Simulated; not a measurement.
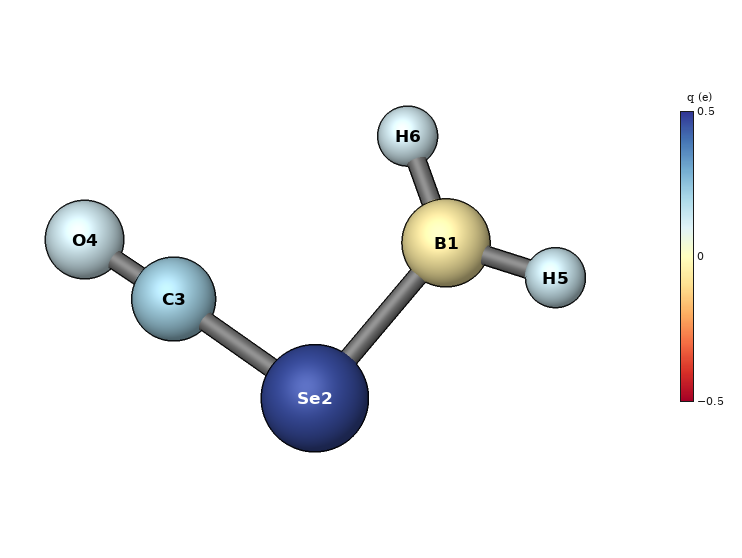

Atoms are coloured by their Mulliken charges. The species has charge +1 and is a spin singlet. The computed structure is the end point of a PBE0-D4/def2-TZVP optimisation. No frequency run is at hand to confirm it as a minimum. Method: RKS PBE0-D4/def2-TZVP.

List the Mulliken charges.

```tsv
atom	value (e)
B1	−0.06
Se2	0.46
C3	0.21
O4	0.12
H5	0.14
H6	0.12
```

Mulliken values depend strongly on the basis set and can even reverse the polarity of a bond.

Timing: the PBE0-D4/def2-TZVP run behind this (6 atoms in its input) took 9.5 s on 2 threads of AMD EPYC 9R45. The host was shared, and the program was a development build.
